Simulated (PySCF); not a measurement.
C5H5N, SMILES `c1ccncc1`.

Computed with PySCF, ωB97X/def2-SVP, geometry: GFN2-xTB. No frequency check shows the geometry to be a minimum. Without diffuse functions Rydberg states are missing, so the states' numbers hold for this basis only.

Cartesian coordinates (Å):

```
C1      -0.0024    1.3736    0.0000
C2      -1.1932    0.6649    0.0000
C3      -1.1321   -0.7208    0.0000
N4       0.0025   -1.3989    0.0000
C5       1.1345   -0.7170    0.0000
C6       1.1909    0.6689    0.0000
H7      -0.0043    2.4544    0.0000
H8      -2.1449    1.1736    0.0000
H9      -2.0334   -1.3205    0.0000
H10      2.0379   -1.3136    0.0000
H11      2.1409    1.1809    0.0000
```

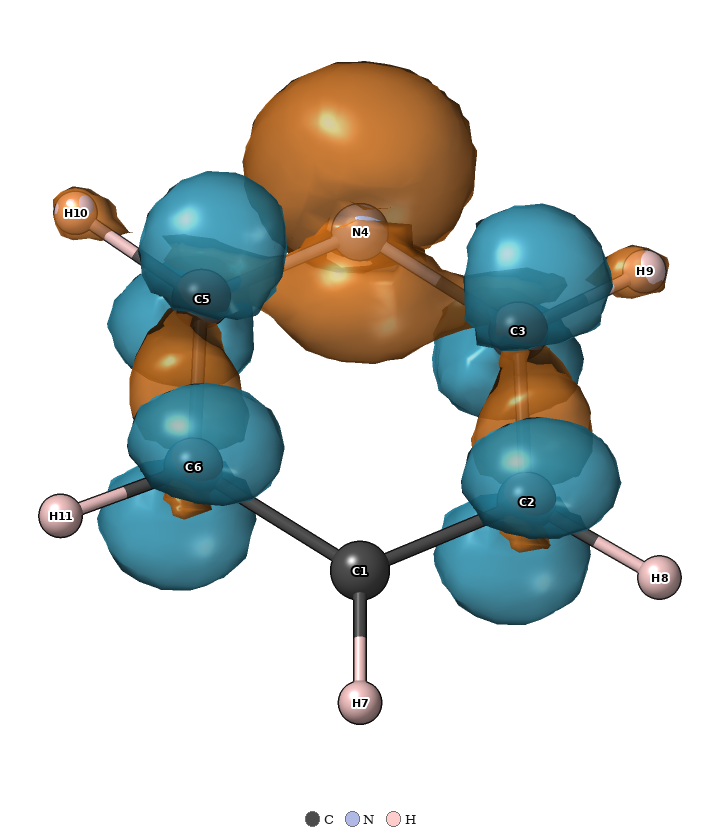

Unrelaxed difference density of S₂ less the ground state (full linear response singlet states), ±0.05 e/Å³; light blue: gain, orange: loss.

Q: How does the charge move on excitation?

A: 0.83 e is displaced in all, of which about 0.5 e passes between atoms: N4 (0.54 e) loses electrons and C2 and C6 (0.13 e each) and C3 and C5 (0.10 e each) gain them. The state: 5.47 eV (227 nm), f = 0.000 (dark), n → π*; the leading pair carries 100 %; hole on N4 (60 %), C3 and C5 (10 % each) and C2 and C6 (6 % each), electron on C3 and C5 (20 % each), C2 and C6 (19 % each) and C1 (6 %); their centroids lie 1.1 Å apart.

The PySCF run behind this (11 atoms in its input) needed 6.4 min of wall time on one thread of Intel Xeon Platinum 8488C (Sapphire Rapids). The host was shared with other jobs, which can slow a run.
